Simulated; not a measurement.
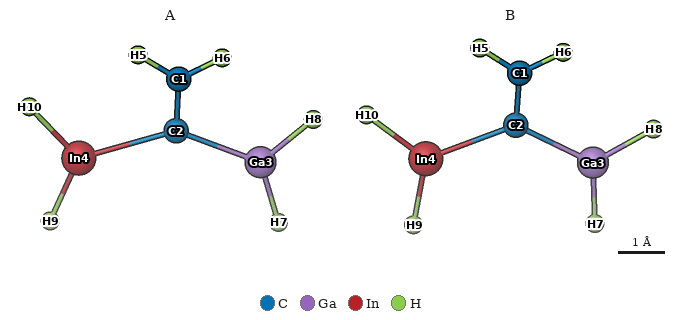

Two geometries of C₂H₆GaIn, drawn at one scale. One is the start of a relaxation, the other its converged end. A ball-and-stick model, seen at a tilt.

Computed with RKS PBE0-D4/def2-TZVP. Settings: force threshold 0.005 eV/Å; at most 150 steps.

**Which geometry has the lower energy?**

Structure B is the relaxed one. The start comes from GFN2-xTB. The largest moves after the best rigid fit, 0.52 Å, are those of H7 and H9. Largest moves by element: H 0.52 Å, Ga 0.17 Å, C 0.16 Å, In 0.15 Å. Among the contacts that change: C2–In4 2.241 → 2.148 Å, C2–Ga3 2.022 → 1.956 Å, In4–H9 1.766 → 1.724 Å, In4–H10 1.755 → 1.733 Å. Among the angles between lasting bonds that change: Ga3–C2–In4 138.6° → 126.8°, C1–C2–In4 110.0° → 116.8°, C2–Ga3–H7 128.0° → 121.6°. Over 11 geometry steps the energy falls by 0.172 eV. Largest force component: 1 eV/Å at the start, 0.005 eV/Å at the end. The forces were under the threshold at step 8 (counted from 0), but the run went on from there.

Timing: a run of the PBE0-D4/def2-TZVP relaxation behind this (10 atoms in its input) took 1.7 min on 2 threads of Arm Neoverse V1. Command: `dft run in.yaml --threads 2 --pin off --events-out ev --progress --plain --max-ram 4352MiB`. The host was shared, so the time is rough. The program was a development build.
